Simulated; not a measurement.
**Cd$_{2}$Si$_{46}$C$_{48}$: single-point calculation (part 1 of 2)**

The run: single-point calculation of Cd$_{2}$Si$_{46}$C$_{48}$ (defect cell, 96 atoms in the cell). Method and program: DFT, r2SCAN, PAW, plane waves.

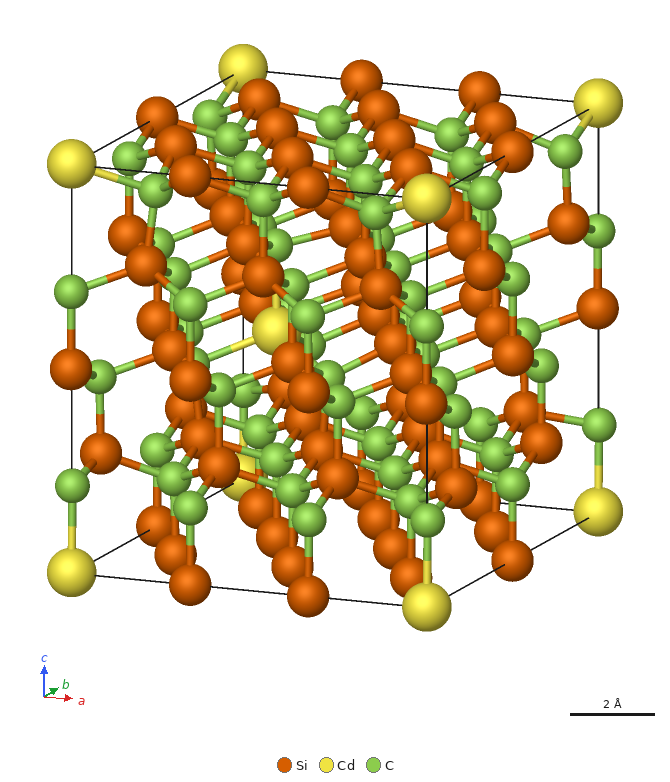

Fig. 1: The structure as given in the input (ball-and-stick view of the cell of the calculation, seen slightly off an axis). An atom can appear more than once, as a periodic image. Near neighbours in the periodic cell (some may lie outside the picture): Si has 4 C at 1.82 to 1.91 Å; Cd has 4 C at 2.11 to 2.18 Å; C has 1 Cd at 2.11 to 2.18 Å and 3 Si at 1.82 to 1.85 Å; C has 4 Si at 1.85 to 1.91 Å.

Input:
```yaml
crystal:
  lattice:
    - [9.234204, 0.000000, 0.000000]
    - [0.000000, 10.662740, 0.000000]
    - [0.000000, 0.000000, 10.075947]
  atoms:
    - { symbol: Si, position: [0.997686, 0.999956, 0.499789] }
    - { symbol: Si, position: [0.334047, 0.000202, 0.499940] }
    - { symbol: Si, position: [0.164882, 0.249568, 0.501177] }
    - { symbol: Si, position: [0.999182, 0.502836, 0.501057] }
    - { symbol: Si, position: [0.667170, 0.999309, 0.499897] }
    - { symbol: Si, position: [0.501647, 0.247123, 0.501461] }
    - { symbol: Si, position: [0.166250, 0.751566, 0.499039] }
    - { symbol: Si, position: [0.832958, 0.251961, 0.500630] }
    - { symbol: Si, position: [0.668064, 0.502069, 0.500932] }
    - { symbol: Si, position: [0.500398, 0.752992, 0.498880] }
    - { symbol: Si, position: [0.831953, 0.748762, 0.498815] }
    - { symbol: Si, position: [0.001155, 0.168025, 0.254519] }
    - { symbol: Si, position: [0.333989, 0.166562, 0.249919] }
    - { symbol: Si, position: [0.164226, 0.415890, 0.247304] }
    - { symbol: Si, position: [0.000131, 0.666685, 0.248428] }
    - { symbol: Si, position: [0.668437, 0.166174, 0.250560] }
    - { symbol: Si, position: [0.503670, 0.415002, 0.247324] }
    - { symbol: Si, position: [0.333768, 0.670054, 0.247089] }
    - { symbol: Si, position: [0.168495, 0.915803, 0.253895] }
    - { symbol: Si, position: [0.833671, 0.417135, 0.249351] }
    - { symbol: Si, position: [0.666591, 0.666570, 0.248345] }
    - { symbol: Si, position: [0.501098, 0.916807, 0.250073] }
    - { symbol: Si, position: [0.833323, 0.915183, 0.252564] }
    - { symbol: Si, position: [0.167884, 0.084959, 0.748080] }
    - { symbol: Si, position: [0.000046, 0.333648, 0.749640] }
    - { symbol: Si, position: [0.499066, 0.082600, 0.749949] }
    - { symbol: Si, position: [0.333570, 0.332193, 0.756040] }
    - { symbol: Si, position: [0.165684, 0.583594, 0.753340] }
    - { symbol: Si, position: [0.997681, 0.830250, 0.747033] }
    - { symbol: Si, position: [0.828748, 0.084997, 0.746843] }
    - { symbol: Si, position: [0.665636, 0.333495, 0.750495] }
    - { symbol: Si, position: [0.500291, 0.584165, 0.753458] }
    - { symbol: Si, position: [0.332292, 0.833202, 0.749139] }
    - { symbol: Si, position: [0.832531, 0.582952, 0.749942] }
    - { symbol: Si, position: [0.665953, 0.833030, 0.748180] }
    - { symbol: Si, position: [0.334516, 0.997354, 0.001040] }
    - { symbol: Si, position: [0.171113, 0.251211, 0.001138] }
    - { symbol: Si, position: [0.999475, 0.499561, 0.999222] }
    - { symbol: Si, position: [0.666549, 0.997500, 0.000970] }
    - { symbol: Si, position: [0.501614, 0.247898, 0.001300] }
    - { symbol: Si, position: [0.336389, 0.500221, 0.000104] }
    - { symbol: Si, position: [0.166355, 0.748466, 0.999076] }
    - { symbol: Si, position: [0.833607, 0.251834, 0.000717] }
    - { symbol: Si, position: [0.666498, 0.499741, 0.000175] }
    - { symbol: Si, position: [0.501289, 0.750966, 0.999235] }
    - { symbol: Si, position: [0.832218, 0.745556, 0.998527] }
    - { symbol: Cd, position: [0.334281, 0.502294, 0.504290] }
    - { symbol: Cd, position: [0.000642, 0.997798, 0.002812] }
    - { symbol: C, position: [0.001458, 0.000654, 0.214219] }
    - { symbol: C, position: [0.334161, 0.999459, 0.188195] }
    - { symbol: C, position: [0.167306, 0.249002, 0.187245] }
    - { symbol: C, position: [0.998961, 0.500700, 0.184847] }
    - { symbol: C, position: [0.668234, 0.999593, 0.187493] }
    - { symbol: C, position: [0.501698, 0.247684, 0.187105] }
    - { symbol: C, position: [0.334348, 0.500321, 0.189242] }
    - { symbol: C, position: [0.165484, 0.750985, 0.185400] }
    - { symbol: C, position: [0.834502, 0.250053, 0.188019] }
    - { symbol: C, position: [0.668163, 0.500217, 0.185957] }
    - { symbol: C, position: [0.501861, 0.751301, 0.185030] }
    - { symbol: C, position: [0.833528, 0.749641, 0.186283] }
    - { symbol: C, position: [0.998635, 0.999999, 0.689024] }
    - { symbol: C, position: [0.333502, 0.999582, 0.686363] }
    - { symbol: C, position: [0.166851, 0.251716, 0.687301] }
    - { symbol: C, position: [0.999838, 0.500612, 0.687799] }
    - { symbol: C, position: [0.664592, 0.999177, 0.685109] }
    - { symbol: C, position: [0.499499, 0.249393, 0.688596] }
    - { symbol: C, position: [0.333737, 0.498451, 0.714057] }
    - { symbol: C, position: [0.166984, 0.748983, 0.685959] }
    - { symbol: C, position: [0.832454, 0.252304, 0.686293] }
    - { symbol: C, position: [0.665841, 0.500101, 0.687598] }
    - { symbol: C, position: [0.498941, 0.749834, 0.686612] }
    - { symbol: C, position: [0.830851, 0.748537, 0.684670] }
    - { symbol: C, position: [0.997161, 0.166394, 0.441810] }
    - { symbol: C, position: [0.332956, 0.167390, 0.438078] }
    - { symbol: C, position: [0.144052, 0.407101, 0.429306] }
    - { symbol: C, position: [0.000020, 0.667763, 0.436635] }
    - { symbol: C, position: [0.669335, 0.165429, 0.438348] }
    - { symbol: C, position: [0.525467, 0.404747, 0.429614] }
    - { symbol: C, position: [0.334052, 0.688892, 0.427262] }
    - { symbol: C, position: [0.166774, 0.918501, 0.441450] }
    - { symbol: C, position: [0.834565, 0.417881, 0.436875] }
    - { symbol: C, position: [0.665728, 0.666758, 0.436102] }
    - { symbol: C, position: [0.501932, 0.919853, 0.436925] }
    - { symbol: C, position: [0.831453, 0.914346, 0.440534] }
    - { symbol: C, position: [0.190170, 0.094366, 0.930171] }
    - { symbol: C, position: [0.001784, 0.332293, 0.937600] }
    - { symbol: C, position: [0.500067, 0.081883, 0.937257] }
    - { symbol: C, position: [0.337902, 0.333925, 0.943284] }
    - { symbol: C, position: [0.166886, 0.581399, 0.940560] }
    - { symbol: C, position: [0.997660, 0.810402, 0.927699] }
    - { symbol: C, position: [0.809899, 0.093971, 0.928835] }
    - { symbol: C, position: [0.665226, 0.333787, 0.938124] }
    - { symbol: C, position: [0.502808, 0.585372, 0.941316] }
    - { symbol: C, position: [0.333023, 0.832181, 0.937256] }
    - { symbol: C, position: [0.831218, 0.579046, 0.936847] }
    - { symbol: C, position: [0.667449, 0.832692, 0.935801] }
  symmetry: { detect: false }
kpoints:
  mp_grid: { grid: [1, 1, 1], shift: [0.25, 0.25, 0.25] }
hamiltonian:
  xc: r2scan
scf:
  occupations: { method: fermi_dirac, width: 0.01 }
output:
  forces: true
  eigenvalues: true
  populations: true
  eigenstates: { kpoints: [[0.25, 0.25, 0.25]], e_range: [-6.0, 6.0], localisation: true }
  write_density: true
  write_potential: true
  elf: true
  volumetric_format: npy
```

Run on 1 × NVIDIA H100 80GB HBM3, 4 threads of AMD EPYC, 45 GiB of memory available, shared host.

Launched with:
```bash
dft run in.yaml --threads 4 --pin off --max-ram 42750MiB --runs-dir r --events-out ev --progress --plain --backend cuda --devices 0, --max-vram 37GiB
```

Output:
```
Pseudopotentials: kind: paw
Functional definition: r2SCAN
  parameter k0 = 0.174
  parameter k1 = 0.065
  parameter a1 = 4.9479
  exchange = r2scan_x(k0 = k0, k1 = k1, a1 = a1)
  correlation = r2scan_c
Crystal: 96 atoms, lattice volume = 992.097 Å³
Basis set: ecut = 500 eV, 25207 PW (Γ), exchange–correlation on 288×320×300 points (64 copies of the dense FFT grid, shifted against one another)
Bands: 304, of which v1, the nominal top of the filled ones, is band 208 counted from 1 (207 counted from 0)
Symmetry: 1 space group operations
k-points: 1
Non-local potential: Si, projectors of the file, l = 0: 2, l = 1: 2, l = 2: 2
Non-local potential: Cd, projectors of the file, l = 0: 3, l = 1: 2, l = 2: 2, l = 3: 1
Non-local potential: C, projectors of the file, l = 0: 2, l = 1: 2, l = 2: 1
PAW form: soft (Blöchl's): semilocal exchange-correlation on the pseudo side does not see the compensation charge
PAW frozen core: Si, regenerated for the run's functional (the file was generated under x = pbe(κ = 0.804, μ = 0.2195149727645171), c = pbe(β = 0.06672455060314922))
PAW frozen core: Cd, regenerated for the run's functional (the file was generated under x = pbe(κ = 0.804, μ = 0.2195149727645171), c = pbe(β = 0.06672455060314922))
PAW frozen core: C, regenerated for the run's functional (the file was generated under x = pbe(κ = 0.804, μ = 0.2195149727645171), c = pbe(β = 0.06672455060314922))
PAW one-centre angular grid: Si, 302 points (default); XC on 160 Gauss nodes
PAW one-centre angular grid: Cd, 590 points (default); XC on 160 Gauss nodes
PAW one-centre angular grid: C, 302 points (default); XC on 239 of its mesh's 2573 points in the sphere
Initial density: superposition of atomic densities (neutral atoms: chi_scale 0, normalization atom), corrected by the library's trained network
Initial wavefunctions: pseudopotential atomic-orbital guess
Functional: x = r2scan, c = r2scan; τ floored in thin density (d = 2e-4 eV/Å³)
SCF iter   1: F=—  HF=-58027.722755 eV  |F-HF|=—  |Δ(HF+E_count)|=         —  Δρ=1.25e-2  dr2=3.28e0  dr2_τ=9.32e0  ethr=1.77e-3  ⟨swp⟩=6.0  Hψ=1376  notcnv=0  defer=52
preconditioner: auto → Resta (q_TF=auto, 2.360 Å⁻¹)  ε∞=4.4  [insulator: Δε(μ)=0.233 eV  Ē_g=12.768 eV  σ=0.010 eV  W_gap=1.00  n_scr=224 (ndim 8)  ℏωp=23.6 eV  f_vac=0.000  D(μ)=0.00/eV (n_scr^D=0)  ε∞_Penn≈4.4]
SCF iter   2: F=—  HF=-58029.549816 eV  |F-HF|=—  |Δ(HF+E_count)|=    1.83e0  Δρ=1.16e-2  dr2=3.09e0  dr2_τ=1.90e-1  ethr=7.88e-4  ⟨swp⟩=3.0  Hψ=558  notcnv=0  defer=88
SCF iter   3: F=—  HF=-58029.421942 eV  |F-HF|=—  |Δ(HF+E_count)|=   1.28e-1  Δρ=6.77e-3  dr2=7.81e-1  dr2_τ=3.78e-2  ethr=7.42e-4  ⟨swp⟩=2.0  Hψ=228  notcnv=0  defer=88
SCF iter   4: F=—  HF=-58029.355396 eV  |F-HF|=—  |Δ(HF+E_count)|=   6.65e-2  Δρ=3.52e-3  dr2=1.92e-1  dr2_τ=7.33e-3  ethr=1.88e-4  ⟨swp⟩=2.0  Hψ=228  notcnv=0  defer=88
SCF iter   5: F=—  HF=-58029.339549 eV  |F-HF|=—  |Δ(HF+E_count)|=   1.58e-2  Δρ=1.97e-3  dr2=6.98e-2  dr2_τ=5.65e-3  ethr=4.61e-5  ⟨swp⟩=3.0  Hψ=389  notcnv=0  defer=88
SCF iter   6: F=—  HF=-58029.335745 eV  |F-HF|=—  |Δ(HF+E_count)|=   3.80e-3  Δρ=9.11e-4  dr2=2.25e-2  dr2_τ=1.01e-3  ethr=1.68e-5  ⟨swp⟩=2.0  Hψ=228  notcnv=0  defer=88
SCF iter   7: F=—  HF=-58029.335524 eV  |F-HF|=—  |Δ(HF+E_count)|=   2.21e-4  Δρ=4.39e-4  dr2=4.29e-3  dr2_τ=1.64e-4  ethr=5.41e-6  ⟨swp⟩=1.0  Hψ=350  notcnv=0  defer=88
SCF iter   8: F=—  HF=-58029.335207 eV  |F-HF|=—  |Δ(HF+E_count)|=   3.17e-4  Δρ=2.42e-4  dr2=1.18e-3  dr2_τ=5.76e-5  ethr=1.03e-6  ⟨swp⟩=2.0  Hψ=218  notcnv=0  defer=88
SCF iter   9: F=—  HF=-58029.335064 eV  |F-HF|=—  |Δ(HF+E_count)|=   1.43e-4  Δρ=1.60e-4  dr2=4.44e-4  dr2_τ=2.61e-5  ethr=2.84e-7  ⟨swp⟩=2.0  Hψ=217  notcnv=0  defer=88
SCF iter  10: F=—  HF=-58029.335224 eV  |F-HF|=—  |Δ(HF+E_count)|=   1.61e-4  Δρ=8.13e-5  dr2=1.16e-4  dr2_τ=4.71e-6  ethr=1.07e-7  ⟨swp⟩=2.0  Hψ=217  notcnv=0  defer=88
SCF iter  11: F=—  HF=-58029.335208 eV  |F-HF|=—  |Δ(HF+E_count)|=   1.66e-5  Δρ=3.22e-5  dr2=1.53e-5  dr2_τ=6.18e-7  ethr=2.79e-8  ⟨swp⟩=3.0  Hψ=380  notcnv=0  defer=88
SCF iter  12: F=—  HF=-58029.335978 eV  |F-HF|=—  |Δ(HF+E_count)|=   7.71e-4  Δρ=1.28e-5  dr2=2.64e-6  dr2_τ=2.09e-7  ethr=3.68e-9  ⟨swp⟩=2.0  Hψ=219  notcnv=0  defer=88
SCF iter  13: F=—  HF=-58029.335979 eV  |F-HF|=—  |Δ(HF+E_count)|=   2.37e-7  Δρ=6.09e-6  dr2=6.35e-7  dr2_τ=3.80e-8  ethr=6.35e-10  ⟨swp⟩=3.0  Hψ=404  notcnv=0  defer=88
SCF iter  14: F=—  HF=-58029.335979 eV  |F-HF|=—  |Δ(HF+E_count)|=   4.58e-8  Δρ=4.65e-6  dr2=4.58e-7  dr2_τ=2.90e-8  ethr=1.53e-10  ⟨swp⟩=3.0  Hψ=426  notcnv=0  defer=88
SCF iter  15: F=-58029.335979 eV  HF=-58029.335979 eV  |F-HF|=9.09e-9  |Δ(HF+E_count)|=   1.78e-8  Δρ=1.58e-6  dr2=2.56e-8  dr2_τ=3.60e-9  ethr=2.40e-11  ⟨swp⟩=17.0  Hψ=2511  notcnv=0
SCF 1 converged in 15 iterations: F = -58029.335979 eV  dr2 = 2.56e-8
  greatest PAW one-centre occupation: 1.001 electrons in one spin orbital (limit 2), on the Cd atom at site 46 (counted from 0), in its partial waves of l = 0
```

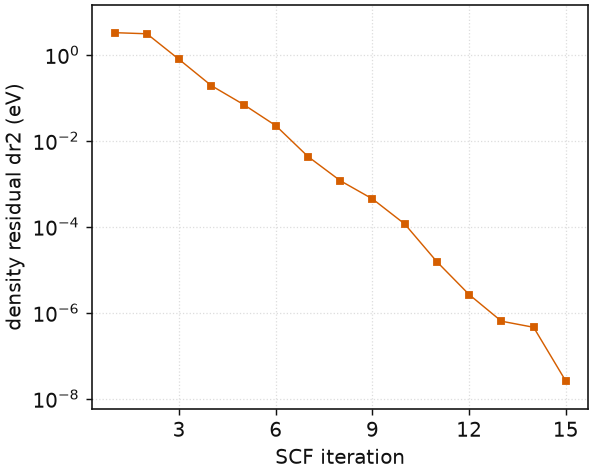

Fig. 2: Convergence of the self-consistent field: density residual dr2 against the SCF iteration. The residual falls at every step.

```
NSCF: frozen V_eff on 1 k-points
SCF converged after 15 iterations
Free energy (F): -58029.335979 eV
Harris-Foulkes:  -58029.335979 eV  (|F-HF|=9.09e-9)
Internal energy: -58029.331389 eV  (E = F + TS)
E sigma→0 (E₀):  -58029.333684 eV
Entropy (-TS):   -0.004590 eV (-0.048 meV/atom)
Fermi energy:    10.044425 eV
--- Per-component energies (eV) ---
  E_band       = 348.507759
  E_kinetic    = 7478.116870
  E_local      = -14088.837359  (includes V_loc(G=0)·N_el)
  E_nonlocal   = 2447.404814
  E_hartree    = 5929.463807
  E_xc         = -5106.364537
  E_vxc        = -6097.872900  (∫ρ·V_xc dr)
  E_paw        = -36943.331920  (= ΣΔE_a)
  E_vpaw       = -1548.018975  (= ΣTr[D̂ρ^β])
  E_aug_tail   = 0.000399  (compensation charges beyond the density's cutoff)
  E_vtau       = 298.785389  (kinetic-family band-sum trace: ∫τ·v_τ [+ j·A + Jᵃ·Aᵃ] dr)
  E_ewald      = -17739.948865
  E_core_change = -5.834598  (= ΣΔE_core)
  E_smearing   = -0.004590  (= −TS)
  E_closure    = -0.000000  (closes the sum)
  Σ components = -58029.335979   (vs F -58029.335979, Δ=0.00e0)
```

Run time: the r2SCAN single point behind this (96 atoms in its input) took 7.1 s (wall time) on one NVIDIA H100 GPU, with 4 threads of AMD EPYC 7R13. The machine was shared with other jobs. The program was a development build.
